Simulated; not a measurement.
System: PtSe2 (1T monolayer).

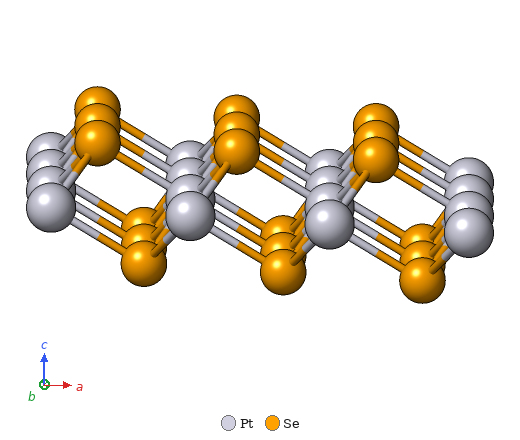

The structure (platinum light grey, selenium orange). 3×3×1 cells are drawn. Some periodic images of atoms are drawn too.

The cell holds 3 atoms: 1 Pt and 2 Se. Its edges and angles: a = 3.675 Å, b = 3.675 Å, c = 28.400 Å, α = 90.0°, β = 90.0°, γ = 120.0°. Vacuum lies along c.

```xyz
3
Lattice="3.6755 0.0000 0.0000 -1.8377 3.1831 0.0000 0.0000 0.0000 28.4000" Properties=species:S:1:pos:R:3
Pt    0.0000    0.0000   14.2000
Se    0.0000    2.1220   15.4884
Se    1.8377    1.0610   12.9116
```

The structure was relaxed with LDA. The runs that relaxed it are not among those shown. Spin-orbit coupling is left out unless a run names it. PAW set soft_2, made with PBE.

Gaps computed with an electronic-structure code without a self-energy: LDA 1.39 eV, LDA+SOC 1.20 eV and HSE06 2.05 eV.

What gap should G0W0 on LDA give (6×6×1 mesh, 441 empty bands, screening to 70 eV, default PAW files)?

About 2.52 eV: on its mesh the run moves the gap from 1.68 eV by +0.84 eV. Among the scalar-relativistic levels given, HSE06 is nearest (−0.47 eV). Spin-orbit coupling is not in that value; its −0.19 eV at the LDA level would bring it to about 2.33 eV. Bands and cutoff are finite, so the gap is not at the basis limit. The miss can reach some tenths of an eV and take either sign; the mesh is an error of its own. The mesh in the plane is coarse for a sheet; gap and any exciton binding can still move on denser ones. The runs have no spin polarisation. For a closed low-spin shell that is the natural state; where a d or f shell is open it is a constraint, and the gap is then not the crystal's own. With d states at the gap, one-shot GW leans hard on its start. The many-body steps are scalar-relativistic: spin-orbit coupling is not in them.

Measured cost of this study's runs, whether or not they are used above (PtSe2, 3 atoms, k-mesh 6×6×1, cutoff 420 eV), all on 1 × NVIDIA H100 80GB HBM3 (shared by up to 6 runs) with 3 threads of AMD EPYC 7R13 (Zen 3), shared host:

| run | level | empty bands | screening cutoff | frequencies | wall time |
| --- | --- | --- | --- | --- | --- |
| SCF and bands | LDA | – | – | – | 14 s |
| G0W0 | LDA | 441 | 70 eV | contour deformation | 29 s |
| SCF and bands | HSE06 | – | – | – | 43 s |
| SCF and bands | LDA, spin-orbit | – | – | – | 11 s |

[Paths, hosts, dates, memory and timing lines, banners, echoed tables and standing remarks are left out of the program output.]

[Logs are printed without paths, hosts, clocks, repeated set-up lines and the standing remarks that a program may print on its own settings, such as how far it seeks lower states.]

[Runs of the session that timed out or met a known fault of the program may be left out.]

[Cells called generated may have been cut or substituted from an entry of the Crystallography Open Database or the Materials Project.]

[Hosts, paths, dates, database ids (printed as entryN), source tags and the programs' standing remarks are cut or masked in the printed files.]
